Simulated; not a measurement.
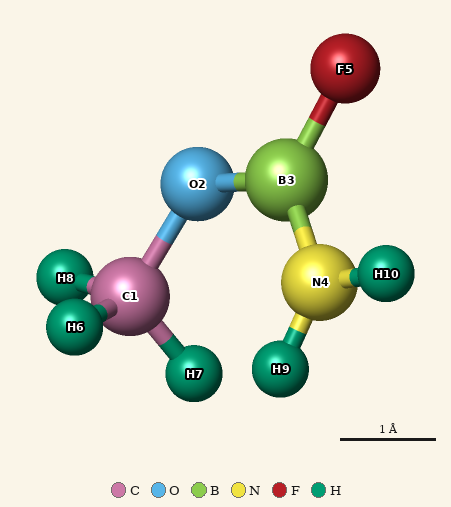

**Figure 1.** The starting structure (ball-and-stick view, seen at a tilt; atoms are numbered from 1 in the order of the input).

Run report: CH5BFNO, geometry relaxation

- system: CH5BFNO, SMILES COB(N)F
- method: HF/6-31G*, RHF

The geometry comes from this level: PBE0-D4/def2-TZVP. Figures and captions count atoms from 1; the log counts them from 0 in places.

### The input
```yaml
crystal:
  periodic: [false, false, false]
  atoms:
    - symbol: C
      position_ang: [-1.333500, 0.263000, -0.477800]
    - symbol: O
      position_ang: [-0.091800, 0.111300, -1.118500]
    - symbol: B
      position_ang: [1.035100, -0.141800, -0.402100]
    - symbol: N
      position_ang: [1.089100, -0.275300, 0.995100]
    - symbol: F
      position_ang: [2.166400, -0.269400, -1.105200]
    - symbol: H
      position_ang: [-1.324800, 1.107400, 0.220800]
    - symbol: H
      position_ang: [-1.619300, -0.645300, 0.064900]
    - symbol: H
      position_ang: [-2.085400, 0.457300, -1.242600]
    - symbol: H
      position_ang: [0.293200, -0.194900, 1.599400]
    - symbol: H
      position_ang: [1.953900, -0.463200, 1.468800]
basis:
  gaussian:
    orbitals: "6-31G*"
hamiltonian:
  xc: hf
relax:
  f_tol: 0.002
output: {orbitals: {seedname: orbitals}}
```

Run on 1 thread of Arm Neoverse V2, 24 GiB of memory available, shared host.

Run as:
```bash
dft run job.yaml --threads 1 --pin off --max-ram 3480MiB --events-out events.jsonl --progress --plain --runs-dir runs
```

### What the program printed
```
The last accepted step is kept in runs//last_step.txt (removed where the run ends without a failure and the disk answers)
Functional definition: HF
  name "HF"
  exchange = exact_x
  correlation = 0
931 factors; integrals over basis functions are off by at most 3.8e-4 eV
mean field evaluation 1: about -8006.9040 eV, gradient 4.0e1 eV
mean field evaluation 2: about -8006.9717 eV, gradient 4.0e1 eV
mean field evaluation 4: about -8010.0576 eV, gradient 3.2e0 eV
mean field evaluation 8: about -8010.0867 eV, gradient 8.3e-5 eV
mean field -8010.08669610 eV, -294.3652566499 hartree, gradient 1.2e-5 eV, S^2 0.000000; 0 other end points of the search recorded, 0 dependent functions left out
the calculation of the forces begins
reference -8010.08669610 eV, -294.3652566499 hartree; 20, 20 occupied and 65, 65 virtual orbitals, 931 factors
relax step   1: F+E_penalty+E_count = -8010.08669610 eV  Δ(F+E_penalty+E_count) = +0.000e0 eV  max|allowed force component| = 4.903e-1 eV/Å  Δτ_max = 0.0000 Å  (32 SCF iters, accepted)
these checks for a lower state are left out or cut short: starts, cluster_reference, orbital_swaps, neighbouring_geometries, increment
931 factors; integrals over basis functions are off by at most 3.7e-4 eV
mean field evaluation 16: about -8010.1027 eV, gradient 1.5e-3 eV
mean field -8010.10274953 eV, -294.3658466024 hartree, gradient 1.2e-5 eV, S^2 0.000000; 0 other end points of the search recorded, 0 dependent functions left out
the calculation of the forces begins
reference -8010.10274953 eV, -294.3658466024 hartree; 20, 20 occupied and 65, 65 virtual orbitals, 931 factors
relax step   2: F+E_penalty+E_count = -8010.10274953 eV  Δ(F+E_penalty+E_count) = -1.605e-2 eV  max|allowed force component| = 2.765e-1 eV/Å  Δτ_max = 0.0224 Å  (33 SCF iters, accepted)
these checks for a lower state are left out or cut short: starts, cluster_reference, orbital_swaps, neighbouring_geometries, increment
931 factors; integrals over basis functions are off by at most 3.7e-4 eV
mean field -8010.10488293 eV, -294.3659250034 hartree, gradient 1.2e-5 eV, S^2 0.000000; 0 other end points of the search recorded, 0 dependent functions left out
the calculation of the forces begins
reference -8010.10488293 eV, -294.3659250034 hartree; 20, 20 occupied and 65, 65 virtual orbitals, 931 factors
relax step   3: F+E_penalty+E_count = -8010.10488293 eV  Δ(F+E_penalty+E_count) = -2.133e-3 eV  max|allowed force component| = 5.987e-2 eV/Å  Δτ_max = 0.0148 Å  (33 SCF iters, accepted)
these checks for a lower state are left out or cut short: starts, cluster_reference, orbital_swaps, neighbouring_geometries, increment
931 factors; integrals over basis functions are off by at most 3.7e-4 eV
mean field -8010.10506119 eV, -294.3659315546 hartree, gradient 1.6e-5 eV, S^2 0.000000; 0 other end points of the search recorded, 0 dependent functions left out
the calculation of the forces begins
reference -8010.10506119 eV, -294.3659315546 hartree; 20, 20 occupied and 65, 65 virtual orbitals, 931 factors
relax step   4: F+E_penalty+E_count = -8010.10506119 eV  Δ(F+E_penalty+E_count) = -1.783e-4 eV  max|allowed force component| = 2.259e-2 eV/Å  Δτ_max = 0.0087 Å  (24 SCF iters, accepted)
these checks for a lower state are left out or cut short: starts, cluster_reference, orbital_swaps, neighbouring_geometries, increment
931 factors; integrals over basis functions are off by at most 3.7e-4 eV
mean field evaluation 32: about -8010.0147 eV, gradient 3.9e-1 eV
mean field -8010.10508645 eV, -294.3659324828 hartree, gradient 7.7e-6 eV, S^2 0.000000; 0 other end points of the search recorded, 0 dependent functions left out
the calculation of the forces begins
reference -8010.10508645 eV, -294.3659324828 hartree; 20, 20 occupied and 65, 65 virtual orbitals, 931 factors
relax step   5: F+E_penalty+E_count = -8010.10508645 eV  Δ(F+E_penalty+E_count) = -2.526e-5 eV  max|allowed force component| = 7.525e-3 eV/Å  Δτ_max = 0.0009 Å  (24 SCF iters, accepted)
these checks for a lower state are left out or cut short: starts, cluster_reference, orbital_swaps, neighbouring_geometries, increment
931 factors; integrals over basis functions are off by at most 3.7e-4 eV
mean field -8010.10508811 eV, -294.3659325438 hartree, gradient 4.9e-5 eV, S^2 0.000000; 0 other end points of the search recorded, 0 dependent functions left out
the calculation of the forces begins
reference -8010.10508811 eV, -294.3659325438 hartree; 20, 20 occupied and 65, 65 virtual orbitals, 931 factors
relax step   6: F+E_penalty+E_count = -8010.10508811 eV  Δ(F+E_penalty+E_count) = -1.660e-6 eV  max|allowed force component| = 3.892e-3 eV/Å  Δτ_max = 0.0008 Å  (21 SCF iters, accepted)
these checks for a lower state are left out or cut short: starts, cluster_reference, orbital_swaps, neighbouring_geometries, increment
931 factors; integrals over basis functions are off by at most 3.7e-4 eV
mean field -8010.10508918 eV, -294.3659325832 hartree, gradient 2.2e-5 eV, S^2 0.000000; 0 other end points of the search recorded, 0 dependent functions left out
the calculation of the forces begins
reference -8010.10508918 eV, -294.3659325832 hartree; 20, 20 occupied and 65, 65 virtual orbitals, 931 factors
relax step   7: F+E_penalty+E_count = -8010.10508918 eV  Δ(F+E_penalty+E_count) = -1.073e-6 eV  max|allowed force component| = 6.784e-4 eV/Å  Δτ_max = 0.0003 Å  (19 SCF iters, accepted)
```

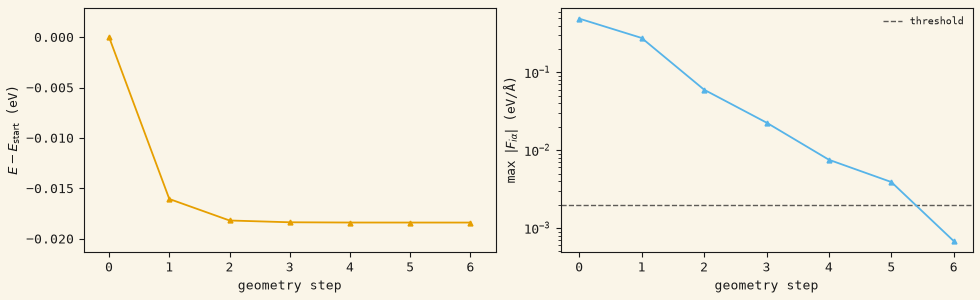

**Figure 2.** Progress of the relaxation, step by step (the first geometry is step 0 here and step 1 in the log).

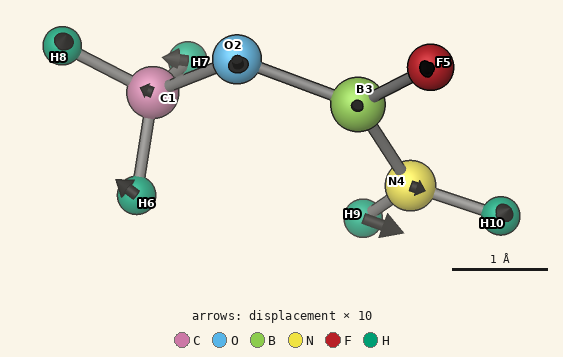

**Figure 3.** The starting structure with the displacements as black arrows, magnified 10 times (ball-and-stick view, seen at a tilt). The two geometries are laid on each other by the best rigid fit. The largest move after the best rigid fit is that of H9, 0.046 Å. Largest moves by element: H 0.046 Å, O 0.025 Å, F 0.018 Å, N 0.017 Å, C 0.015 Å, B 0.010 Å. Among the contacts that change: C1–H6 1.096 → 1.086 Å, B3–F5 1.338 → 1.329 Å, C1–H8 1.090 → 1.081 Å, N4–H10 1.004 → 0.995 Å. The energy falls by 0.018 eV in 6 geometry steps. The largest force component goes from 0.49 to 0.00068 eV/Å. (Atoms are counted from 1 in the order of the input.)

```
931 factors; integrals over basis functions are off by at most 3.7e-4 eV
mean field -8010.10508918 eV, -294.3659325832 hartree, gradient 2.2e-5 eV, S^2 0.000000; 1 other end points of the search recorded, 0 dependent functions left out
the calculation of the forces begins
reference -8010.10508918 eV, -294.3659325832 hartree; 20, 20 occupied and 65, 65 virtual orbitals, 931 factors
Total energy: -8010.10508918 eV, -294.3659325832 hartree
Atom 0 at    -1.345693     0.265768    -0.485831 Å, force    -0.000163     0.000067     0.000036 eV/Å
Atom 1 at    -0.097474     0.110096    -1.093827 Å, force     0.000678    -0.000076     0.000254 eV/Å
Atom 2 at     1.029646    -0.141664    -0.393910 Å, force    -0.000417    -0.000291    -0.000157 eV/Å
Atom 3 at     1.103762    -0.278511     1.003632 Å, force     0.000238     0.000027     0.000019 eV/Å
Atom 4 at     2.150207    -0.267531    -1.096867 Å, force    -0.000035     0.000159     0.000011 eV/Å
Atom 5 at    -1.347798     1.104174     0.204048 Å, force    -0.000030     0.000031     0.000027 eV/Å
Atom 6 at    -1.639505    -0.631872     0.049685 Å, force    -0.000023    -0.000033     0.000006 eV/Å
Atom 7 at    -2.072610     0.456950    -1.262294 Å, force    -0.000023     0.000014     0.000033 eV/Å
Atom 8 at     0.331644    -0.203905     1.623854 Å, force    -0.000235     0.000077    -0.000111 eV/Å
Atom 9 at     1.970721    -0.464404     1.454308 Å, force     0.000009     0.000026    -0.000116 eV/Å
Dipole moment:    -0.391214     0.009687     0.630062 e Å
```

### Trajectory as extended XYZ (Å, eV, eV/Å), 7 frames, from step=1 to step=7
```
10
Properties=species:S:1:pos:R:3:forces:R:3 step=1 energy=-8010.08670
C    -1.3335    0.2630   -0.4778   -0.1606   0.0296  -0.0528
O    -0.0918    0.1113   -1.1185   -0.0424  -0.0342   0.4759
B     1.0351   -0.1418   -0.4021    0.1077   0.0247  -0.4903
N     1.0891   -0.2753    0.9951    0.0299  -0.0439   0.4392
F     2.1664   -0.2694   -1.1052   -0.3553   0.0347   0.2800
H    -1.3248    1.1074    0.2208    0.0234  -0.2902  -0.2404
H    -1.6193   -0.6453    0.0649    0.1235   0.3049  -0.1877
H    -2.0854    0.4573   -1.2426    0.2594  -0.0633   0.2268
H     0.2932   -0.1949    1.5994    0.4309  -0.0516  -0.2401
H     1.9539   -0.4632    1.4688   -0.4165   0.0894  -0.2107
10
Properties=species:S:1:pos:R:3:forces:R:3 step=2 energy=-8010.10275
C    -1.3388    0.2642   -0.4812   -0.0159   0.0073  -0.0565
O    -0.0955    0.1109   -1.1071    0.0294  -0.0265   0.2382
B     1.0308   -0.1416   -0.3975    0.0393   0.0192  -0.2765
N     1.0954   -0.2768    0.9993   -0.0178  -0.0045   0.0813
F     2.1558   -0.2681   -1.0999   -0.1292   0.0111   0.1131
H    -1.3329    1.1030    0.2115   -0.0001  -0.0641  -0.0530
H    -1.6253   -0.6370    0.0566    0.0223   0.0692  -0.0413
H    -2.0774    0.4567   -1.2490    0.0558  -0.0139   0.0506
H     0.3132   -0.1993    1.6086    0.0800  -0.0122  -0.0164
H     1.9578   -0.4629    1.4616   -0.0639   0.0143  -0.0396
10
Properties=species:S:1:pos:R:3:forces:R:3 step=3 energy=-8010.10488
C    -1.3426    0.2651   -0.4838    0.0149   0.0007  -0.0337
O    -0.0966    0.1103   -1.0983   -0.0113  -0.0020   0.0584
B     1.0295   -0.1413   -0.3954    0.0070   0.0001  -0.0599
N     1.1005   -0.2778    1.0017   -0.0251   0.0050   0.0037
F     2.1505   -0.2676   -1.0974    0.0118  -0.0009   0.0036
H    -1.3416    1.1028    0.2062   -0.0012   0.0102   0.0092
H    -1.6332   -0.6330    0.0520   -0.0047  -0.0108   0.0073
H    -2.0733    0.4565   -1.2563   -0.0074   0.0021  -0.0100
H     0.3250   -0.2022    1.6171   -0.0013  -0.0014   0.0196
H     1.9647   -0.4637    1.4569    0.0173  -0.0030   0.0018
10
Properties=species:S:1:pos:R:3:forces:R:3 step=4 energy=-8010.10506
C    -1.3449    0.2656   -0.4857   -0.0211   0.0029   0.0076
O    -0.0973    0.1103   -1.0937    0.0169  -0.0018  -0.0132
B     1.0298   -0.1416   -0.3940    0.0016   0.0008  -0.0083
N     1.1027   -0.2782    1.0037    0.0226  -0.0028  -0.0174
F     2.1504   -0.2677   -1.0975   -0.0157   0.0009   0.0180
H    -1.3473    1.1038    0.2045    0.0008   0.0012   0.0010
H    -1.6387   -0.6321    0.0498    0.0003  -0.0016   0.0009
H    -2.0724    0.4568   -1.2616    0.0005   0.0001  -0.0016
H     0.3306   -0.2032    1.6237   -0.0037   0.0001   0.0041
H     1.9699   -0.4646    1.4537   -0.0022   0.0000   0.0088
10
Properties=species:S:1:pos:R:3:forces:R:3 step=5 energy=-8010.10509
C    -1.3455    0.2657   -0.4856    0.0007   0.0001  -0.0021
O    -0.0975    0.1101   -1.0938    0.0016   0.0001  -0.0038
B     1.0295   -0.1416   -0.3940    0.0015   0.0000  -0.0038
N     1.1034   -0.2784    1.0034    0.0027  -0.0012   0.0075
F     2.1501   -0.2675   -1.0970    0.0001   0.0000   0.0012
H    -1.3473    1.1042    0.2042   -0.0026  -0.0017   0.0003
H    -1.6390   -0.6321    0.0498   -0.0021   0.0023   0.0007
H    -2.0724    0.4569   -1.2622   -0.0020   0.0001   0.0023
H     0.3313   -0.2038    1.6237    0.0004   0.0001  -0.0018
H     1.9703   -0.4643    1.4543   -0.0003   0.0001  -0.0006
10
Properties=species:S:1:pos:R:3:forces:R:3 step=6 energy=-8010.10509
C    -1.3457    0.2658   -0.4859    0.0012  -0.0002   0.0008
O    -0.0974    0.1101   -1.0938   -0.0039   0.0002   0.0022
B     1.0297   -0.1417   -0.3939   -0.0014   0.0006   0.0005
N     1.1039   -0.2785    1.0036   -0.0001  -0.0001   0.0000
F     2.1503   -0.2675   -1.0968    0.0001  -0.0001  -0.0007
H    -1.3480    1.1041    0.2040    0.0018   0.0013  -0.0001
H    -1.6397   -0.6317    0.0496    0.0014  -0.0018  -0.0004
H    -2.0728    0.4570   -1.2623    0.0012   0.0000  -0.0021
H     0.3318   -0.2039    1.6239   -0.0009   0.0001   0.0000
H     1.9708   -0.4644    1.4543    0.0004   0.0000  -0.0003
10
Properties=species:S:1:pos:R:3:forces:R:3 step=7 energy=-8010.10509
C    -1.3457    0.2658   -0.4858   -0.0002   0.0001   0.0000
O    -0.0975    0.1101   -1.0938    0.0007  -0.0001   0.0003
B     1.0296   -0.1417   -0.3939   -0.0004  -0.0003  -0.0002
N     1.1038   -0.2785    1.0036    0.0002   0.0000   0.0000
F     2.1502   -0.2675   -1.0969    0.0000   0.0002   0.0000
H    -1.3478    1.1042    0.2040    0.0000   0.0000   0.0000
H    -1.6395   -0.6319    0.0497    0.0000   0.0000   0.0000
H    -2.0726    0.4570   -1.2623    0.0000   0.0000   0.0000
H     0.3316   -0.2039    1.6239   -0.0002   0.0001  -0.0001
H     1.9707   -0.4644    1.4543    0.0000   0.0000  -0.0001
```

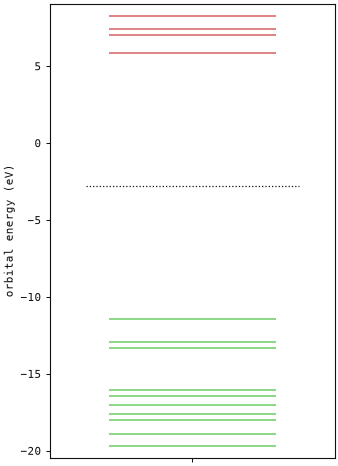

**Figure 4.** Orbital energies near the frontier; the dotted line parts filled from empty levels, and levels within 0.02 eV of each other stand side by side. Highest filled −11.45 eV, lowest empty 5.84 eV, 17.29 eV apart.

### Results in brief

- outcome: converged
- total energy: −294.365933 hartree
- basis functions: 85
- largest force: 0.001 eV/Å
- SCF solution under orbital rotations: stable
- HOMO: −11.45 eV
- LUMO: 5.84 eV
- dipole moment: 3.56 D
- wall time: 15 s
- peak memory: 0.16 GiB
